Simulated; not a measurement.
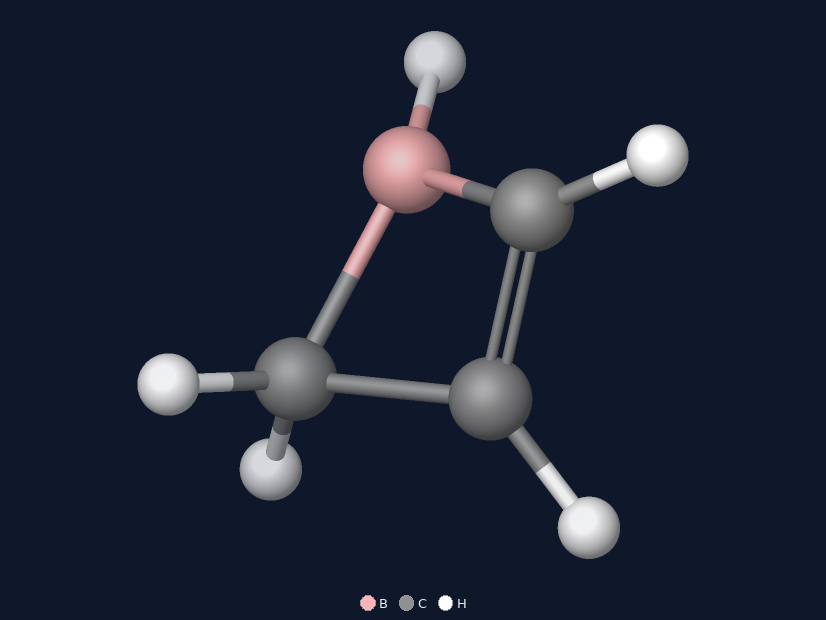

The structure as it stands in the input.

Input file:

```yaml
crystal:
  periodic: [false, false, false]
  atoms:
    - {symbol: B, position_ang: [-0.713232, 0.548034, -0.445418]}
    - {symbol: C, position_ang: [0.538149, 1.116305, 0.155364]}
    - {symbol: C, position_ang: [0.799423, -0.218342, 0.215815]}
    - {symbol: C, position_ang: [-0.555949, -0.851322, 0.302055]}
    - {symbol: H, position_ang: [-1.283994, 0.824972, -1.456779]}
    - {symbol: H, position_ang: [1.223364, 1.948799, 0.098051]}
    - {symbol: H, position_ang: [1.739166, -0.735902, 0.015997]}
    - {symbol: H, position_ang: [-0.716731, -1.794482, -0.219834]}
    - {symbol: H, position_ang: [-0.941498, -0.884465, 1.317649]}
basis:
  gaussian: {orbitals: "6-31G*"}
hamiltonian: {xc: {name: BLYP}}
md: {timestep: 0.5 fs, n_steps: 20, ensemble: nve, temperature: 500, initial_velocities: maxwell_boltzmann, seed: 581}
```

Command:

```sh
dft run in.yaml --threads 2 --pin off --events-out ev --progress --plain --max-ram 4352MiB
```

What the program printed (its end):

```
mean field -3864.52029321 eV, -142.0185013096 hartree, gradient 2.1e-5 eV, S^2 0.000000; 1 other end points of the search recorded, 0 dependent functions left out
the calculation of the forces begins
reference -3864.52055078 eV, -142.0185107751 hartree; 14, 14 occupied and 56, 56 virtual orbitals, 854 factors
md step    20: t =    10.00 fs  T =   187.8 K  F+E_penalty+E_count = -3864.52029321 eV  E_kin = 0.169896 eV  conserved = -3864.35039692 eV  (48 SCF iters)
Total energy: -3864.52055078 eV, -142.0185107751 hartree
Atom 0 at    -0.751557     0.595211    -0.472279 Å, force     0.965044    -1.204271     1.919431 eV/Å
Atom 1 at     0.505556     1.111237     0.122136 Å, force     1.583444    -0.477851     0.836327 eV/Å
Atom 2 at     0.864263    -0.266556     0.248459 Å, force    -2.595295     2.427188    -0.299579 eV/Å
Atom 3 at    -0.540739    -0.861787     0.317981 Å, force    -0.667318     0.222921    -0.678075 eV/Å
Atom 4 at    -1.229007     1.002025    -1.416492 Å, force    -1.135699     0.230273    -1.540967 eV/Å
Atom 5 at     1.111499     2.032472     0.162318 Å, force     0.079470    -0.450772    -0.127303 eV/Å
Atom 6 at     1.771946    -0.765641     0.024056 Å, force     1.272529    -0.622918    -0.151570 eV/Å
Atom 7 at    -0.821212    -1.773075    -0.246852 Å, force     0.396980    -0.111066     0.261879 eV/Å
Atom 8 at    -0.967408    -0.883209     1.337315 Å, force     0.100845    -0.013502    -0.220143 eV/Å
Dipole moment:     0.200920    -0.072783     0.043219 e Å
```

The calculation finished and met its thresholds.

Cost: the run behind this (9 atoms in its input) took 22 s of wall time on 2 threads of Arm Neoverse V1. The host was shared with other jobs. The program was a development build.
